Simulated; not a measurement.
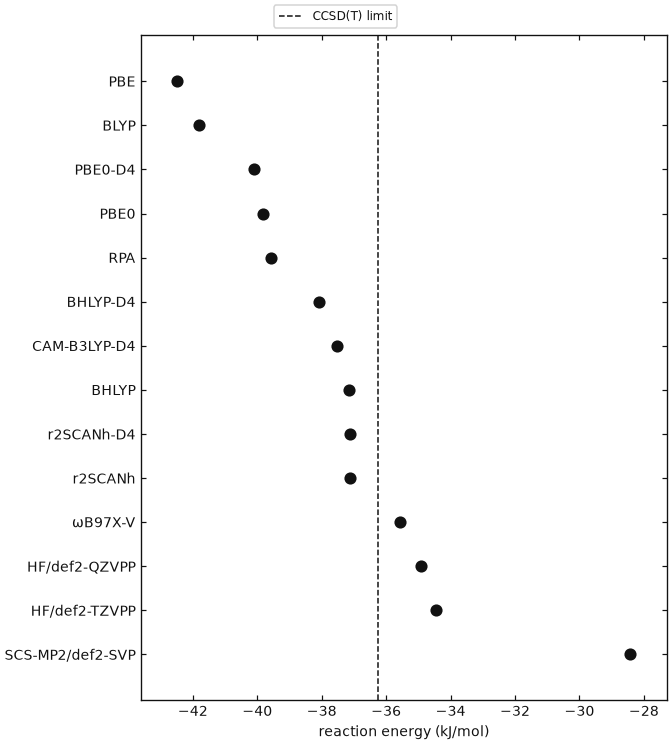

Electronic reaction energy of AlHCl₂ ([Cl][AlH][Cl]) + SiH₃ ([SiH3]) [doublet] → AlCl₂ ([Cl][Al][Cl]) [doublet] + SiH₄ ([SiH4]) (SMILES in brackets) at several levels (functionals in def2-TZVPP unless a basis is named), isolated molecules at PBE0-D4 triple-zeta geometries, minima by their frequencies, no zero-point or thermal terms. The line is frozen-core CCSD(T) at the basis limit (MP2 extrapolated from triple and quadruple zeta, plus CCSD(T) less MP2 in a smaller set). RPA holds a correlation term that converges slowly with the basis, so part of the distance to the limit is basis error. No dispersion term is added to PBE, BLYP, PBE0, BHLYP and r2SCANh. The distance of SCS-MP2/def2-SVP to the limit includes basis error.

### What range do the values span, the line included?

From −42.5 kJ/mol (PBE) to −28.4 kJ/mol (SCS-MP2/def2-SVP).

### Give the values.

```csv
level,kJ/mol,less CCSD(T) limit
PBE,−42.5,−6.2
BLYP,−41.8,−5.6
PBE0-D4,−40.1,−3.9
PBE0,−39.8,−3.6
RPA,−39.6,−3.3
BHLYP-D4,−38.1,−1.8
CAM-B3LYP-D4,−37.5,−1.3
BHLYP,−37.1,−0.9
r2SCANh-D4,−37.1,−0.9
r2SCANh,−37.1,−0.9
ωB97X-V,−35.6,0.7
HF/def2-QZVPP,−34.9,1.3
HF/def2-TZVPP,−34.5,1.8
SCS-MP2/def2-SVP,−28.4,7.8
CCSD(T) limit,−36.2,0.0
```
